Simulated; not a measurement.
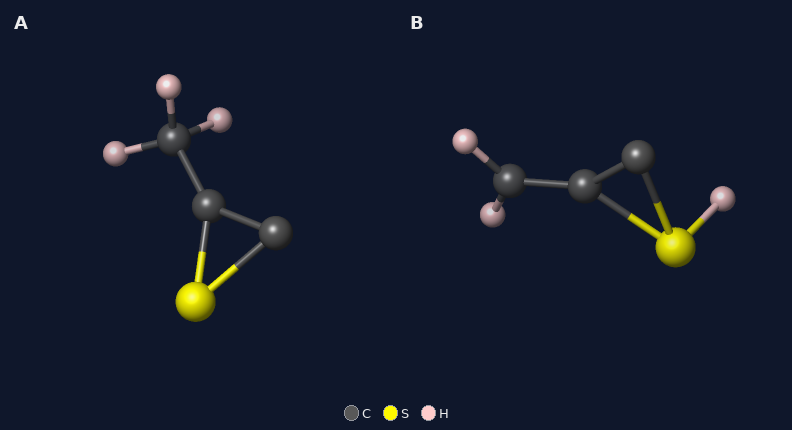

2 stationary structures of one formula. State: charge +1, singlet. Geometries: PBE0-D4/def2-TZVP. Electronic energies: RHF-CCSD(T) (frozen core)/def2-TZVPP, without zero-point energy. No frequency run is at hand to confirm each as a minimum. Each is one conformer, not always the lowest.

Question: Rank them by energy, lowest first.

Answer: A is lowest (Cs); B lies 85.6 kJ/mol above it (C1).

Give E(B) − E(A) in kJ/mol at these levels too: PBE0-D4/def2-TZVPP; ωB97M-V/def2-TZVPP; RHF-CCSD(T) (frozen core)/def2-TZVPP; PBE-D4/def2-TZVPP; PBE0-D4/def2-TZVP; r2SCAN-D4/def2-TZVPP; B3LYP-D4/def2-TZVPP.

| level | E(B) − E(A) (kJ/mol) |
| --- | --- |
| PBE0-D4/def2-TZVPP | +82.4 |
| ωB97M-V/def2-TZVPP | +84.7 |
| RHF-CCSD(T) (frozen core)/def2-TZVPP | +85.6 |
| PBE-D4/def2-TZVPP | +75.9 |
| PBE0-D4/def2-TZVP | +82.8 |
| r2SCAN-D4/def2-TZVPP | +79.9 |
| B3LYP-D4/def2-TZVPP | +71.2 |

Timing: 14 timed runs behind this (inputs of 7 atoms) took 2 to 34 s of wall time each (median 3.5 s), on 2 threads of Arm Neoverse V1. The hosts were shared, and the program was a development build.
